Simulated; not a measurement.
# What passes: Ag wire along [110], 3 atoms a period; Pd in place of one inner Ag

The transmission of an Ag wire along [110], 3 atoms a period; Pd in place of one inner Ag, at zero bias (PBE). The grey steps count the channels that the perfect lead has open at each energy, the most that could pass. Both spins are treated alike.

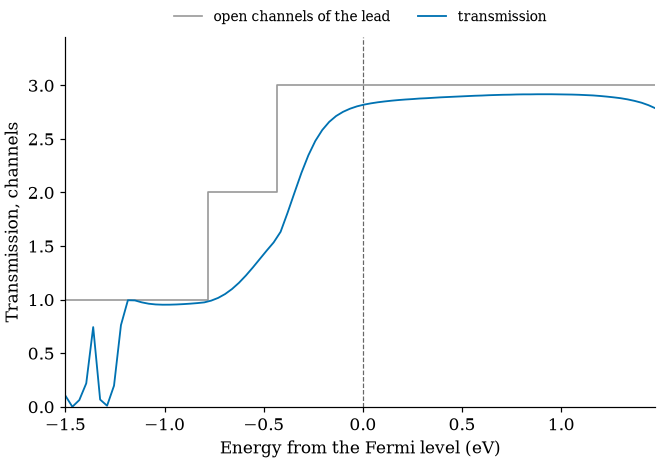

At the Fermi level the lead offers three channels for each spin, of which 2.82 get through. That makes a conductance of 2.82 G₀ (G₀ = 2e²/h). From 0.1 to 1.4 eV over 95 % of what the lead offers passes.

Values given without a source come from calculations.

Cost of the run (SCF, transmission and DOS, PBE, Ag26Pd, 27 atoms, k-mesh 1×1×4, cutoff 420 eV): 21 s of wall time on 1 × NVIDIA GB200 with 16 threads of Arm Neoverse V2, shared host.
